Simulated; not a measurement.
## Frequency calculation, with input and output: C$_{3}$H$_{6}$S$_{2}$

- system: C$_{3}$H$_{6}$S$_{2}$ (1,2-dithiolane)
- method: HF/6-31G*, RHF

The geometry was optimised with HF/6-31G*. Figures and captions count atoms from 1; the log counts them from 0 in places.

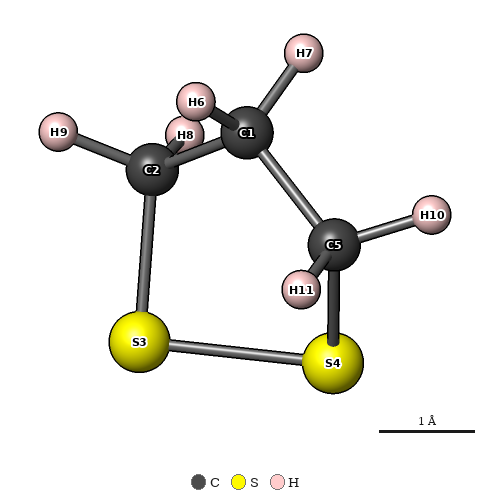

Fig. 1: The structure as given in the input (ball-and-stick view, seen at a tilt; atoms are numbered from 1 in the order of the input).

Input file
```yaml
crystal:
  periodic: [false, false, false]
  atoms:
    - {symbol: C, position_ang: [-0.398831, 0.608089, 0.215729]}
    - {symbol: C, position_ang: [-0.013210, -0.553162, 1.160424]}
    - {symbol: S, position_ang: [1.362001, -1.497602, 0.430832]}
    - {symbol: S, position_ang: [0.521657, -1.379345, -1.452202]}
    - {symbol: C, position_ang: [0.125451, 0.382703, -1.220855]}
    - {symbol: H, position_ang: [0.004921, 1.541121, 0.590618]}
    - {symbol: H, position_ang: [-1.478066, 0.704229, 0.205937]}
    - {symbol: H, position_ang: [-0.848585, -1.224520, 1.300584]}
    - {symbol: H, position_ang: [0.308226, -0.196932, 2.130422]}
    - {symbol: H, position_ang: [-0.607788, 0.657751, -1.967739]}
    - {symbol: H, position_ang: [1.024215, 0.957648, -1.393730]}
basis:
  gaussian: {orbitals: "6-31G*"}
hamiltonian: {xc: hf}
phonons: {temperatures: {t_min: 298.15, t_max: 298.15, t_step: 1}}
```

Machine: 1 thread of Arm Neoverse V1, 24 GiB of memory available, shared host.

Launch command:
```bash
dft run input.yaml --threads 1 --pin off --max-ram 3480MiB --events-out events.jsonl --progress --plain --runs-dir runs
```

What the program printed
```
Functional definition: HF
  name "HF"
  exchange = exact_x
  correlation = 0
1056 factors; integrals over basis functions are off by at most 3.5e-4 eV
mean field evaluation 1: about -24818.0135 eV, gradient 2.2e1 eV
mean field evaluation 2: about -24818.1527 eV, gradient 2.2e1 eV
mean field evaluation 4: about -24819.8641 eV, gradient 2.5e0 eV
mean field evaluation 8: about -24819.8852 eV, gradient 1.5e-1 eV
mean field -24819.88528499 eV, -912.1139607008 hartree, gradient 2.6e-5 eV, S^2 0.000000; 0 other end points of the search recorded, 0 dependent functions left out
the calculation of the forces begins
reference -24819.88528499 eV, -912.1139607008 hartree; 28, 28 occupied and 67, 67 virtual orbitals, 1056 factors
these checks for a lower state are left out or cut short: stability, starts, cluster_reference, orbital_swaps, neighbouring_geometries, increment
1056 factors; integrals over basis functions are off by at most 3.5e-4 eV
mean field evaluation 16: about -24819.8851 eV, gradient 2.0e-4 eV
mean field -24819.88508233 eV, -912.1139532532 hartree, gradient 1.5e-6 eV, S^2 0.000000; 0 other end points of the search recorded, 0 dependent functions left out
[... from here on the field's lines of each further geometry are left out, up to the last ...]
the calculation of the forces begins
reference -24819.88526366 eV, -912.1139599171 hartree; 28, 28 occupied and 67, 67 virtual orbitals, 1056 factors
these checks for a lower state are left out or cut short: stability, starts, cluster_reference, orbital_swaps, neighbouring_geometries, increment
1056 factors; integrals over basis functions are off by at most 3.5e-4 eV
mean field -24819.88526294 eV, -912.1139598905 hartree, gradient 1.4e-6 eV, S^2 0.000000; 0 other end points of the search recorded, 0 dependent functions left out
the calculation of the forces begins
reference -24819.88526294 eV, -912.1139598905 hartree; 28, 28 occupied and 67, 67 virtual orbitals, 1056 factors
Total energy: -24819.88528499 eV, -912.1139607008 hartree
Atom 0 at    -0.398831     0.608089     0.215729 Å, force    -0.000515     0.000755     0.000179 eV/Å
Atom 1 at    -0.013210    -0.553162     1.160424 Å, force    -0.000757    -0.001440    -0.001846 eV/Å
Atom 2 at     1.362001    -1.497602     0.430832 Å, force     0.001079    -0.000251    -0.000780 eV/Å
Atom 3 at     0.521657    -1.379345    -1.452202 Å, force     0.000012    -0.001105     0.000342 eV/Å
Atom 4 at     0.125451     0.382703    -1.220855 Å, force     0.001795    -0.000598     0.001146 eV/Å
Atom 5 at     0.004921     1.541121     0.590618 Å, force    -0.000316     0.000436     0.000081 eV/Å
Atom 6 at    -1.478066     0.704229     0.205937 Å, force    -0.000303     0.000571     0.000166 eV/Å
Atom 7 at    -0.848585    -1.224520     1.300584 Å, force     0.000557     0.000846     0.000170 eV/Å
Atom 8 at     0.308226    -0.196932     2.130422 Å, force    -0.000428     0.000566    -0.000176 eV/Å
Atom 9 at    -0.607788     0.657751    -1.967739 Å, force    -0.000279     0.000426     0.000583 eV/Å
Atom 10 at     1.024215     0.957648    -1.393730 Å, force    -0.000845    -0.000206     0.000137 eV/Å
Dipole moment:    -0.336732     0.514411     0.182573 e Å
Vibrations: 39.21 229.24 422.82 561.16 587.64 740.44 787.44 835.49 948.66 985.78 1103.87 1133.26 1264.47 1307.24 1376.84 1413.31 1460.08 1472.90 1616.06 1623.13 1652.27 3233.31 3258.32 3263.83 3272.12 3312.75 3318.68 cm⁻¹, zero-point energy 2.555333 eV
```

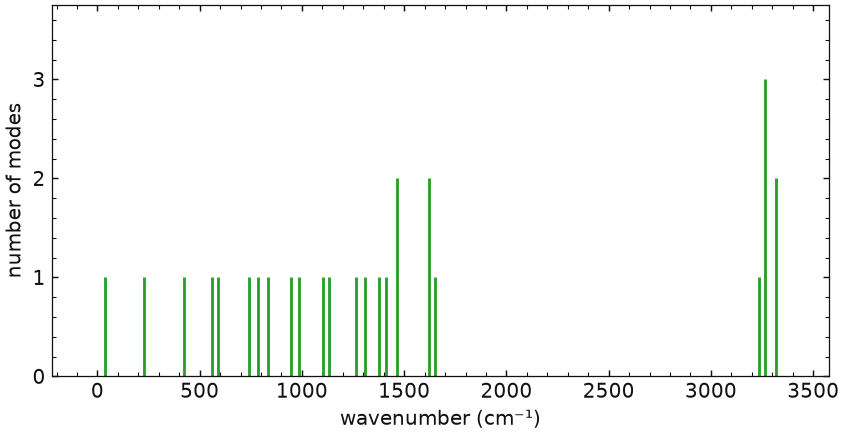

Fig. 2: Harmonic vibrational wavenumbers from the force constants; neighbouring modes closer than 15 cm⁻¹ are counted in one stick. 27 modes from 39 to 3319 cm⁻¹, none imaginary.

Key numbers

| quantity | value |
| --- | --- |
| outcome | converged |
| total energy | −912.113961 hartree |
| basis functions | 95 |
| largest force | 0.002 eV/Å |
| zero-point energy | 0.093907 hartree |
| dipole moment | 3.08 D |
| wavenumbers, lowest and highest | 39 and 3319 cm⁻¹ |
| wall time | 2.5 min |
| peak memory | 0.19 GiB |
